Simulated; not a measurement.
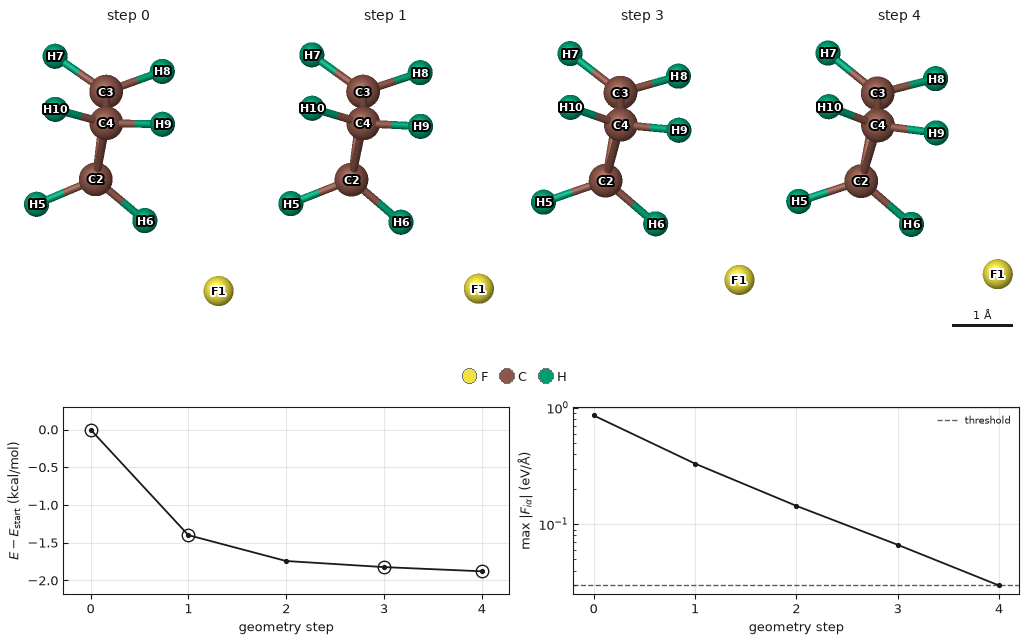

Frames of a relaxation of C3H6F (charge −1) (coarse preliminary run), marked on the history of the run. Style: ball-and-stick. Shown from a free direction.

Theory: RKS PBE-D4/def2-SVPD. Set-up: force threshold 0.03 eV/Å; at most 250 steps.

**Describe the path.**

The atom that moves furthest after the best rigid fit is F1 (0.34 Å). Largest moves by element: F 0.34 Å, H 0.16 Å, C 0.10 Å. Near-neighbour distances that change, for instance: C2–H6 1.101 → 1.139 Å, C2–H5 1.082 → 1.103 Å, C3–C4 1.499 → 1.516 Å, C2–C3 1.495 → 1.512 Å. Bond angles that change, for instance: H5–C2–H6 113.9° → 118.3°, C3–C2–H6 119.0° → 116.0°. Over 4 geometry steps the energy falls by 1.88 kcal/mol. Largest force component: 0.86 eV/Å at the start, 0.03 eV/Å at the end. The run took 5.5 s on 4 threads of Arm Neoverse V2, on a shared host. From step 0 to 1: F1 moves most (0.07 Å), energy −1.40 kcal/mol. From step 1 to 3: F1 moves most (0.17 Å), energy −0.42 kcal/mol. From step 3 to 4: F1 moves most (0.11 Å), energy −0.06 kcal/mol.

```csv
step,"E − E(0), kcal/mol","largest force component, eV/Å"
0,0.00,0.8597
1,-1.40,0.3315
2,-1.74,0.1438
3,-1.82,0.0666
4,-1.88,0.0298
```
